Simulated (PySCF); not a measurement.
# RhBr6 (-3): ligand-field states

What do calculations give for the ligand-field states of RhBr6 (-3)?

Computed with PySCF 2.14.0 and routines of our own; the level stands in each step. Atoms count from 0.

## (1) The system as given

7 atoms, charge -3, states of the metal's open shell are computed; geometry from: model geometry, bond lengths from ionic radii.

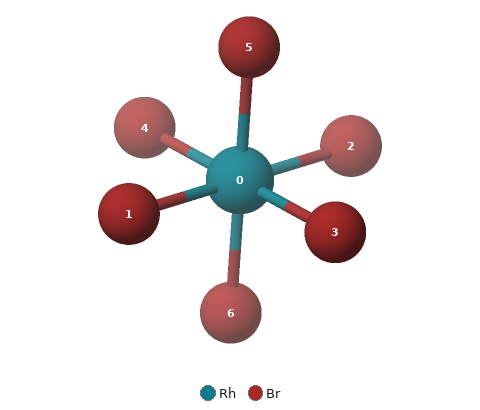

The starting geometry (rhodium blue, bromine red); sticks join atoms by distance alone.

## (2) Ligand-field states: state-averaged CASSCF in water

The job: settings as JSON, then the geometry in Å.

```
{"job": {"kind": "lf", "basis": {"metal": "x2c-TZVPall", "ligand": "x2c-SVPall"}, "nevpt": true, "solvent": "water"}, "charge": -3, "metal": "Rh", "open_shell": "d6"}
Rh     0.000000     0.000000     0.000000
Br     0.000000     0.000000     2.525000
Br     0.000000     0.000000    -2.525000
Br     2.525000     0.000000     0.000000
Br    -2.525000     0.000000     0.000000
Br     0.000000     2.525000     0.000000
Br    -0.000000    -2.525000     0.000000
```

Method: state-averaged CASSCF of the metal d shell, SC-NEVPT2 on the averaged canonical orbitals, state-interaction spin-orbit coupling.

Launch:

```bash
$ OMP_NUM_THREADS=1 python lf_run.py task.json out
```

One launch serves the whole session: the jobs run in the order shown.

What it wrote:

```text
basis functions 255, electrons 258, active (6e, 5o)
stage 1: DIIS on the effective Fock matrix, level shift 0.30
cycle   1  E = -20401.7069377445  dE = -2.040e+04  max|g| = 1.701e+00
cycle   2  E = -20404.7169123402  dE = -3.010e+00  max|g| = 1.068e+00
cycle   3  E = -20405.5773855943  dE = -8.605e-01  max|g| = 4.115e-01
cycle   4  E = -20405.5949021169  dE = -1.752e-02  max|g| = 2.260e-01
cycle   5  E = -20405.6387745032  dE = -4.387e-02  max|g| = 1.070e-01
cycle   6  E = -20405.6588675955  dE = -2.009e-02  max|g| = 2.766e-02
cycle   7  E = -20405.6613624510  dE = -2.495e-03  max|g| = 1.383e-02
cycle   8  E = -20405.6619078889  dE = -5.454e-04  max|g| = 5.813e-03
cycle   9  E = -20405.6620765047  dE = -1.686e-04  max|g| = 4.186e-03
cycle  10  E = -20405.6621367543  dE = -6.025e-05  max|g| = 2.375e-03
cycle  11  E = -20405.6621461313  dE = -9.377e-06  max|g| = 2.281e-03
cycle  12  E = -20405.6621620129  dE = -1.588e-05  max|g| = 1.293e-03
cycle  13  E = -20405.6621532787  dE =  8.734e-06  max|g| = 2.220e-03
cycle  14  E = -20405.6621384224  dE =  1.486e-05  max|g| = 2.622e-03
cycle  15  E = -20405.6621159278  dE =  2.249e-05  max|g| = 4.175e-03
cycle  16  E = -20405.6620784854  dE =  3.744e-05  max|g| = 5.503e-03
cycle  17  E = -20405.6620135099  dE =  6.498e-05  max|g| = 7.248e-03
cycle  18  E = -20405.6618985027  dE =  1.150e-04  max|g| = 9.603e-03
cycle  19  E = -20405.6617245552  dE =  1.739e-04  max|g| = 1.237e-02
cycle  20  E = -20405.6614216915  dE =  3.029e-04  max|g| = 1.614e-02
cycle  21  E = -20405.6609196380  dE =  5.021e-04  max|g| = 2.040e-02
stage 2: quasi-Newton rotations from the point of smallest gradient
cycle  23  E = -20405.6621641071  dE = -2.094e-06  max|g| = 2.015e-03
cycle  24  E = -20405.6621686252  dE = -4.518e-06  max|g| = 3.093e-04
cycle  25  E = -20405.6621687150  dE = -8.973e-08  max|g| = 9.244e-05
cycle  26  E = -20405.6621687234  dE = -8.429e-09  max|g| = 1.626e-05
cycle  27  E = -20405.6621687238  dE = -4.038e-10  max|g| = 4.523e-06
converged average energy = -20405.6621687238

 mult deg   label        CASSCF/cm-1   NEVPT2/cm-1
   1   1   1A1g                0.0           0.0
   3   3   3T1g             6423.9       21628.9
   3   3   3T2g            10464.5       25757.5
   1   3   1T1g            11608.6       26433.0
   1   3   1T2g            19038.3       34078.6
   5   3   5T2g             8652.5       35316.0
   3   3   3T1g            20686.7       45207.3
   3   3   3T2g            21721.4       46202.0
   3   3   3T2g            26095.2       48988.3
   3   3   3T1g            25353.0       50277.5
   3   2   3Eg             25840.1       50755.8
   1   3   1T2g            28018.1       51361.3
   1   2   1Eg             28455.8       52660.9
   1   1   1A1g            29720.1       53860.8
   1   3   1T2g            33914.7       56066.6
   1   3   1T1g            33451.9       57123.1
   1   1   1A2g            34137.4       57475.1
   3   3   3T1g            36006.4       57600.3
   5   2   5Eg             25669.8       58200.0
   3   1   3A2g            35952.4       62042.9
   1   2   1Eg             41564.5       63989.6
   1   3   1T2g            43253.4       66576.7
   3   2   3Eg             38809.8       68475.7
   3   3   3T1g            42779.7       72153.6
   1   2   1Eg             47114.4       72421.7
   3   3   3T2g            43312.8       73207.6
   3   1   3A1g            43793.8       73690.7
   3   2   3Eg             46121.5       74720.9
   1   3   1T2g            50499.0       76238.8
   3   1   3A2g            52164.6       76417.3
   1   1   1A1g            49870.1       76842.5
   1   1   1A2g            49542.1       77602.2
   1   3   1T1g            51817.7       79143.5
   1   2   1Eg             63630.6       81419.2
   3   3   3T2g            58762.9       83846.4
   1   1   1A1g            64914.4       83932.4
   3   3   3T1g            58911.1       84975.1
   1   3   1T1g            64797.9       88488.4
   1   3   1T2g            63530.9       90575.8
   3   3   3T1g            68126.2       96637.6
   1   3   1T2g            83377.8      105193.7
   1   2   1Eg             78213.2      105499.3
   1   1   1A1g            99756.7      115648.7

spin-orbit levels / cm-1
      0.00  x1  1A1g 0.99
  21032.25  x2  3T1g 0.94 3T2g 0.05
  21149.00  x3  3T1g 0.98
  21908.25  x3  3T1g 0.93 3T2g 0.04
  22542.51  x1  3T1g 0.98
  24930.59  x3  3T2g 0.69 1T1g 0.24 3T1g 0.06
  25611.55  x2  3T2g 0.94 3T1g 0.05
  26318.53  x3  3T2g 0.98
  26707.62  x1  3T2g 1.00
  27135.92  x3  1T1g 0.74 3T2g 0.25
  34151.59  x3  1T2g 0.98
  34448.66  x3  5T2g 0.99
  35179.62  x3  5T2g 0.99
  35183.76  x2  5T2g 0.99
  36101.19  x3  5T2g 0.99
  36112.06  x3  5T2g 0.99
  36125.68  x1  5T2g 0.98
  44698.84  x2  3T1g 0.77 3T2g 0.20
  45105.22  x3  3T1g 0.88 3T2g 0.12
  45217.94  x3  3T1g 0.85 3T2g 0.13
  45321.60  x1  3T1g 0.97
  46238.46  x1  3T2g 0.96 3T2g 0.04
  46282.25  x3  3T2g 0.84 3T1g 0.11
  46455.89  x3  3T2g 0.85 3T1g 0.13
  46625.77  x2  3T2g 0.77 3T1g 0.21
  48751.72  x2  3T2g 0.83 3T1g 0.11
```

Run time: 2.2 min. Hardware: 1 thread of Arm Neoverse V2, shared host; peak memory 0.95 GiB.

Warnings kept with the result: strongly covalent, metal-shell active space is small for this complex.

Key values:

| quantity | value |
| --- | --- |
| spin-orbit constant ζ | 944 cm⁻¹ |

Powder susceptibility:

| T (K) | χT (cm³ K/mol) | μ(eff) |
| --- | --- | --- |
| 2 | 0.000 | 0.03 |
| 5 | 0.000 | 0.05 |
| 10 | 0.001 | 0.07 |
| 20 | 0.001 | 0.10 |
| 30 | 0.002 | 0.13 |
| 50 | 0.003 | 0.16 |
| 75 | 0.005 | 0.20 |
| 100 | 0.007 | 0.23 |
| 150 | 0.010 | 0.28 |
| 200 | 0.013 | 0.33 |
| 250 | 0.017 | 0.36 |
| 300 | 0.020 | 0.40 |

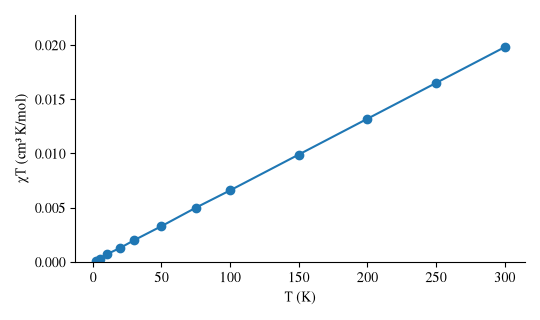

χT against temperature.

## (3) Ligand-field states: state-averaged CASSCF (bond length × 0.92) in water

The job: settings as JSON, then the geometry in Å.

```
{"job": {"kind": "lf", "basis": {"metal": "x2c-TZVPall", "ligand": "x2c-SVPall"}, "nevpt": true, "solvent": "water", "reuse": true}, "charge": -3, "metal": "Rh", "open_shell": "d6"}
Rh     0.000000     0.000000     0.000000
Br     0.000000     0.000000     2.323000
Br     0.000000     0.000000    -2.323000
Br     2.323000     0.000000     0.000000
Br    -2.323000     0.000000     0.000000
Br     0.000000     2.323000     0.000000
Br    -0.000000    -2.323000     0.000000
```

Level: state-averaged CASSCF of the metal d shell, SC-NEVPT2 on the averaged canonical orbitals, state-interaction spin-orbit coupling.

What it wrote:

```text
basis functions 255, electrons 258, active (6e, 5o)
start from the orbitals of the previous structure
stage 1: DIIS on the effective Fock matrix, level shift 0.30
cycle   1  E = -20396.3763720153  dE = -2.040e+04  max|g| = 1.472e+01
cycle   2  E = -20404.3024464816  dE = -7.926e+00  max|g| = 6.525e-01
cycle   3  E = -20404.9475677926  dE = -6.451e-01  max|g| = 7.069e-01
cycle   4  E = -20404.8739132647  dE =  7.365e-02  max|g| = 8.694e-02
cycle   5  E = -20404.8918186817  dE = -1.791e-02  max|g| = 5.115e-02
cycle   6  E = -20404.9022602634  dE = -1.044e-02  max|g| = 6.354e-02
cycle   7  E = -20405.1590048270  dE = -2.567e-01  max|g| = 2.584e-01
cycle   8  E = -20405.3537810515  dE = -1.948e-01  max|g| = 2.290e-01
cycle   9  E = -20405.4138358896  dE = -6.005e-02  max|g| = 1.650e-01
cycle  10  E = -20405.4383587742  dE = -2.452e-02  max|g| = 1.280e-01
cycle  11  E = -20405.4495708029  dE = -1.121e-02  max|g| = 1.031e-01
cycle  12  E = -20405.4578699109  dE = -8.299e-03  max|g| = 7.749e-02
cycle  13  E = -20405.4661915111  dE = -8.322e-03  max|g| = 3.361e-02
cycle  14  E = -20405.4681294877  dE = -1.938e-03  max|g| = 1.511e-02
cycle  15  E = -20405.4685956229  dE = -4.661e-04  max|g| = 5.443e-03
cycle  16  E = -20405.4686799821  dE = -8.436e-05  max|g| = 2.447e-03
cycle  17  E = -20405.4687171380  dE = -3.716e-05  max|g| = 1.234e-03
cycle  18  E = -20405.4687244014  dE = -7.263e-06  max|g| = 7.682e-04
cycle  19  E = -20405.4687268753  dE = -2.474e-06  max|g| = 5.614e-04
cycle  20  E = -20405.4687265665  dE =  3.088e-07  max|g| = 7.825e-04
cycle  21  E = -20405.4687254271  dE =  1.139e-06  max|g| = 9.515e-04
cycle  22  E = -20405.4687223026  dE =  3.124e-06  max|g| = 1.090e-03
cycle  23  E = -20405.4687116600  dE =  1.064e-05  max|g| = 1.563e-03
cycle  24  E = -20405.4686737384  dE =  3.792e-05  max|g| = 3.102e-03
cycle  25  E = -20405.4685202160  dE =  1.535e-04  max|g| = 6.515e-03
cycle  26  E = -20405.4678877470  dE =  6.325e-04  max|g| = 1.531e-02
stage 2: quasi-Newton rotations from the point of smallest gradient
cycle  28  E = -20405.4687286912  dE = -1.816e-06  max|g| = 1.895e-04
cycle  29  E = -20405.4687290292  dE = -3.380e-07  max|g| = 6.417e-05
cycle  30  E = -20405.4687290360  dE = -6.832e-09  max|g| = 3.247e-05
cycle  31  E = -20405.4687290375  dE = -1.462e-09  max|g| = 2.016e-05
cycle  32  E = -20405.4687290385  dE = -1.059e-09  max|g| = 8.832e-06
converged average energy = -20405.4687290385

 mult deg   label        CASSCF/cm-1   NEVPT2/cm-1
   1   1   1A1g                0.0           0.0
   3   3   3T1g            16839.9       29533.7
   3   3   3T2g            21209.1       33024.9
   1   3   1T1g            21289.4       33658.7
   1   3   1T2g            29072.7       39895.5
   5   3   5T2g            29541.0       52176.1
   3   3   3T1g            40475.2       60995.5
   3   3   3T2g            41158.8       61812.8
   3   3   3T2g            45028.7       64215.3
   3   3   3T1g            44683.8       65402.8
   3   2   3Eg             45084.5       65783.2
   1   3   1T2g            46463.2       66517.2
   1   2   1Eg             47400.3       67596.0
   1   1   1A1g            48527.8       68640.2
   1   3   1T2g            51992.0       70446.4
   3   3   3T1g            55299.1       71445.7
   1   3   1T1g            52508.7       71511.6
   1   1   1A2g            53175.8       71713.5
   3   1   3A2g            56567.4       76124.4
   1   2   1Eg             60245.9       77146.8
   1   3   1T2g            62875.7       79206.5
   5   2   5Eg             55761.1       83035.2
   1   2   1Eg             69958.0       87801.2
   3   2   3Eg             67332.6       92160.2
   1   1   1A1g            74290.7       92814.8
   3   3   3T1g            70684.7       95705.9
   3   3   3T2g            71316.7       96189.2
   3   1   3A1g            71861.5       96588.4
   3   2   3Eg             73755.2       97473.4
   3   1   3A2g            76615.4       98308.9
   1   3   1T2g            76654.5       99921.5
   1   1   1A2g            76523.0      100191.9
   1   2   1Eg             84079.9      101072.9
   1   3   1T1g            78497.3      101427.9
   1   1   1A1g            85575.2      102055.0
   3   3   3T2g            85116.7      105450.6
   3   3   3T1g            85710.3      106110.9
   1   3   1T1g            90550.4      109575.4
   1   3   1T2g            91089.1      111313.5
   3   3   3T1g           103234.7      127249.5
   1   3   1T2g           115049.3      134299.2
   1   2   1Eg            112800.6      134789.4
   1   1   1A1g           130189.0      143318.2

spin-orbit levels / cm-1
      0.00  x1  1A1g 1.00
  28932.84  x1  3T1g 0.93 3T2g 0.06
  28932.86  x1  3T1g 0.93 3T2g 0.06
  29056.07  x2  3T1g 0.97
  29056.08  x1  3T1g 0.97
  29731.30  x1  3T1g 0.91 3T2g 0.06
  29731.32  x2  3T1g 0.91 3T2g 0.06
  30338.80  x1  3T1g 0.99
  32348.68  x2  3T2g 0.69 1T1g 0.22 3T1g 0.08
  32348.71  x1  3T2g 0.69 1T1g 0.22 3T1g 0.08
  32936.25  x1  3T2g 0.93 3T1g 0.07
  32936.27  x1  3T2g 0.93 3T1g 0.07
  33532.82  x1  3T2g 0.98
  33532.84  x2  3T2g 0.98
  33858.81  x1  3T2g 1.00
  34242.52  x3  1T1g 0.75 3T2g 0.25
  39990.17  x3  1T2g 0.99
  51225.69  x3  5T2g 0.99
  51933.36  x3  5T2g 1.00
  51934.32  x2  5T2g 0.99
  52852.21  x3  5T2g 0.99
  52853.30  x3  5T2g 0.99
  52854.63  x1  5T2g 0.99
  60425.54  x1  3T1g 0.78 3T2g 0.18 3T2g 0.03
  60425.56  x1  3T1g 0.78 3T2g 0.18 3T2g 0.03
  60805.75  x2  3T1g 0.85 3T2g 0.14
  60805.77  x1  3T1g 0.85 3T2g 0.14
  60970.28  x1  3T1g 0.86 3T2g 0.13
  60970.31  x2  3T1g 0.86 3T2g 0.13
  61084.38  x1  3T1g 0.97
```

Wall time 2.2 min (1 thread of Arm Neoverse V2, shared host); peak memory 0.89 GiB.

Warnings kept with the result: an active orbital is not mainly the metal shell.

An active orbital is only 61 % metal, under the run's own bar for a metal shell, so levels, ζ, ground spin and magnetism of this run may not be those of the metal's shell and are not read here.

## (4) Ligand-field states: state-averaged CASSCF (bond length × 0.95) in water

The job: settings as JSON, then the geometry in Å.

```
{"job": {"kind": "lf", "basis": {"metal": "x2c-TZVPall", "ligand": "x2c-SVPall"}, "nevpt": true, "solvent": "water", "reuse": true}, "charge": -3, "metal": "Rh", "open_shell": "d6"}
Rh     0.000000     0.000000     0.000000
Br     0.000000     0.000000     2.398700
Br     0.000000     0.000000    -2.398700
Br     2.398700     0.000000     0.000000
Br    -2.398700     0.000000     0.000000
Br     0.000000     2.398700     0.000000
Br    -0.000000    -2.398700     0.000000
```

Method: state-averaged CASSCF of the metal d shell, SC-NEVPT2 on the averaged canonical orbitals, state-interaction spin-orbit coupling.

What it wrote:

```text
basis functions 255, electrons 258, active (6e, 5o)
start from the orbitals of the previous structure
stage 1: DIIS on the effective Fock matrix, level shift 0.30
cycle   1  E = -20403.5283077440  dE = -2.040e+04  max|g| = 7.226e+00
cycle   2  E = -20405.5039909505  dE = -1.976e+00  max|g| = 3.467e-01
cycle   3  E = -20405.5572480281  dE = -5.326e-02  max|g| = 9.208e-02
cycle   4  E = -20405.5622037998  dE = -4.956e-03  max|g| = 3.209e-02
cycle   5  E = -20405.5639591184  dE = -1.755e-03  max|g| = 1.954e-02
cycle   6  E = -20405.5642760007  dE = -3.169e-04  max|g| = 1.143e-02
cycle   7  E = -20405.5644578292  dE = -1.818e-04  max|g| = 7.085e-03
cycle   8  E = -20405.5645001736  dE = -4.234e-05  max|g| = 3.973e-03
cycle   9  E = -20405.5645211232  dE = -2.095e-05  max|g| = 2.118e-03
cycle  10  E = -20405.5645275696  dE = -6.446e-06  max|g| = 1.080e-03
cycle  11  E = -20405.5645302360  dE = -2.666e-06  max|g| = 5.260e-04
cycle  12  E = -20405.5645308895  dE = -6.535e-07  max|g| = 3.925e-04
cycle  13  E = -20405.5645311115  dE = -2.219e-07  max|g| = 3.325e-04
cycle  14  E = -20405.5645312708  dE = -1.593e-07  max|g| = 2.474e-04
cycle  15  E = -20405.5645313640  dE = -9.321e-08  max|g| = 1.704e-04
cycle  16  E = -20405.5645314014  dE = -3.735e-08  max|g| = 1.278e-04
cycle  17  E = -20405.5645314194  dE = -1.809e-08  max|g| = 1.036e-04
cycle  18  E = -20405.5645314246  dE = -5.155e-09  max|g| = 9.400e-05
cycle  19  E = -20405.5645314289  dE = -4.344e-09  max|g| = 8.309e-05
cycle  20  E = -20405.5645314332  dE = -4.238e-09  max|g| = 7.117e-05
cycle  21  E = -20405.5645314372  dE = -3.998e-09  max|g| = 6.066e-05
cycle  22  E = -20405.5645314339  dE =  3.318e-09  max|g| = 6.012e-05
cycle  23  E = -20405.5645314194  dE =  1.446e-08  max|g| = 6.009e-05
cycle  24  E = -20405.5645313485  dE =  7.092e-08  max|g| = 1.110e-04
cycle  25  E = -20405.5645309963  dE =  3.522e-07  max|g| = 2.742e-04
cycle  26  E = -20405.5645293032  dE =  1.693e-06  max|g| = 7.936e-04
cycle  27  E = -20405.5645209507  dE =  8.352e-06  max|g| = 1.808e-03
stage 2: quasi-Newton rotations from the point of smallest gradient
cycle  29  E = -20405.5645314339  dE = -1.446e-08  max|g| = 9.431e-05
cycle  30  E = -20405.5645314483  dE = -1.446e-08  max|g| = 2.784e-05
cycle  31  E = -20405.5645314497  dE = -1.324e-09  max|g| = 5.906e-06
converged average energy = -20405.5645314497

 mult deg   label        CASSCF/cm-1   NEVPT2/cm-1
   1   1   1A1g                0.0           0.0
   3   3   3T1g            12400.8       26139.8
   3   3   3T2g            16696.4       29858.3
   1   3   1T1g            17155.6       30555.2
   1   3   1T2g            24934.4       37269.9
   5   3   5T2g            20596.2       44956.8
   3   3   3T1g            32019.5       54253.4
   3   3   3T2g            32848.2       55156.0
   3   3   3T2g            36901.8       57727.2
   3   3   3T1g            36450.5       58951.3
   3   2   3Eg             36869.0       59354.8
   1   3   1T2g            38535.1       60120.5
   1   2   1Eg             39309.4       61225.2
   1   1   1A1g            40497.8       62335.6
   1   3   1T2g            44263.2       64334.8
   1   3   1T1g            44437.2       65377.1
   3   3   3T1g            47172.9       65393.2
   1   1   1A2g            45102.5       65617.9
   3   1   3A2g            48091.8       70265.9
   1   2   1Eg             52419.6       71413.6
   5   2   5Eg             42883.8       72452.2
   1   3   1T2g            54770.1       73629.8
   1   2   1Eg             60560.0       82091.8
   3   2   3Eg             55133.4       82103.9
   3   3   3T1g            58692.0       85805.1
   3   3   3T2g            59332.1       86416.2
   3   1   3A1g            59868.9       86852.0
   1   1   1A1g            64324.1       86960.6
   3   2   3Eg             61936.9       87806.3
   3   1   3A2g            65845.5       88853.0
   1   3   1T2g            65246.2       90115.0
   1   1   1A2g            64939.6       90624.1
   1   3   1T1g            67054.7       91970.2
   1   2   1Eg             74926.5       92045.7
   1   1   1A1g            76511.6       93517.4
   3   3   3T2g            73819.1       96266.1
   3   3   3T1g            74327.9       97082.8
   1   3   1T1g            79529.1      100635.9
   1   3   1T2g            79522.0      102598.9
   3   3   3T1g            88054.6      114315.5
   1   3   1T2g           101203.3      121887.8
   1   2   1Eg             97942.1      122383.9
   1   1   1A1g           116962.5      131617.4

spin-orbit levels / cm-1
      0.00  x1  1A1g 1.00
  25539.15  x1  3T1g 0.94 3T2g 0.06
  25539.19  x1  3T1g 0.94 3T2g 0.06
  25661.18  x2  3T1g 0.98
  25661.20  x1  3T1g 0.98
  26369.85  x1  3T1g 0.92 3T2g 0.05
  26369.89  x1  3T1g 0.92 3T2g 0.05
  26369.90  x1  3T1g 0.92 3T2g 0.05
  26988.40  x1  3T1g 0.99
  29139.80  x1  3T2g 0.70 1T1g 0.22 3T1g 0.07
  29139.81  x1  3T2g 0.70 1T1g 0.22 3T1g 0.07
  29139.84  x1  3T2g 0.70 1T1g 0.22 3T1g 0.07
  29749.89  x1  3T2g 0.94 3T1g 0.06
  29749.93  x1  3T2g 0.94 3T1g 0.06
  30394.12  x1  3T2g 0.98
  30394.15  x2  3T2g 0.98
  30743.13  x1  3T2g 1.00
  31170.19  x3  1T1g 0.75 3T2g 0.24
  37359.23  x3  1T2g 0.99
  44031.52  x3  5T2g 0.99
  44747.88  x3  5T2g 0.99
  44749.97  x2  5T2g 0.99
  45672.59  x3  5T2g 0.99
  45676.29  x3  5T2g 0.99
  45680.88  x1  5T2g 0.99
  53711.52  x1  3T1g 0.78 3T2g 0.18
  53711.56  x1  3T1g 0.78 3T2g 0.18
  54097.12  x1  3T1g 0.87 3T2g 0.13
  54097.14  x1  3T1g 0.87 3T2g 0.13
  54097.17  x1  3T1g 0.87 3T2g 0.13
```

Wall time 2.1 min (1 thread of Arm Neoverse V2, shared host); peak memory 0.89 GiB.

Warnings kept with the result: strongly covalent, metal-shell active space is small for this complex.

In short:

| quantity | value |
| --- | --- |
| spin-orbit constant ζ | 890 cm⁻¹ |

Powder susceptibility:

| T (K) | χT (cm³ K/mol) | μ(eff) |
| --- | --- | --- |
| 2 | 0.000 | 0.03 |
| 20 | 0.001 | 0.09 |
| 100 | 0.005 | 0.19 |
| 300 | 0.014 | 0.33 |

[end of part 1 of 3]
